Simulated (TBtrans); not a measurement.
# Eigenchannels: C₅ chain between two B chains

The transmission of a C₅ chain between two B chains is taken apart here into eigenchannels, independent ways through the junction (PBE in SIESTA and TBtrans, DZP basis). They are numbered by size at each energy, so that one number can stand for different waves at different energies. Both spins are treated alike.

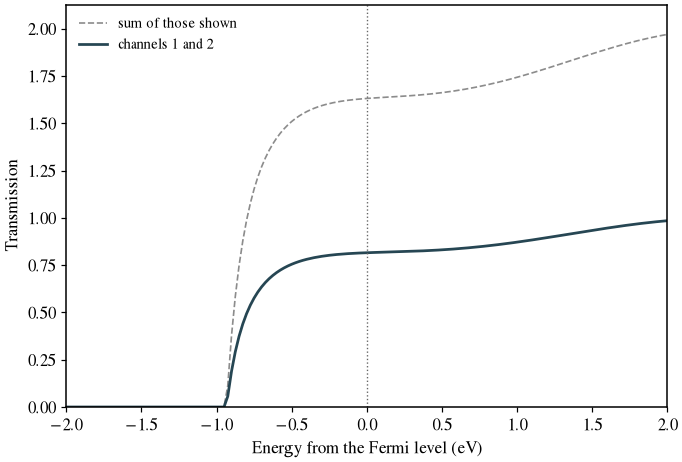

At the Fermi level channel 1, channel 2 and channel 3 pass 0.82, 0.82 and 0.00 of an electron wave for each spin. In this window channel 2 passes more than a tenth only from −0.90 eV on. The leads are straight, evenly spaced chains, which a free chain of such atoms needn't be.

Unless a measurement is named, the values are calculated.

Cost of the run (TBtrans, transmission, PBE, B14C5, 19 atoms, k-mesh 1×1×2, basis DZP, transverse mesh 1×1): 1.6 s of wall time on 4 MPI ranks of Arm Neoverse V2, shared host. The earlier runs whose files it reads are not counted.
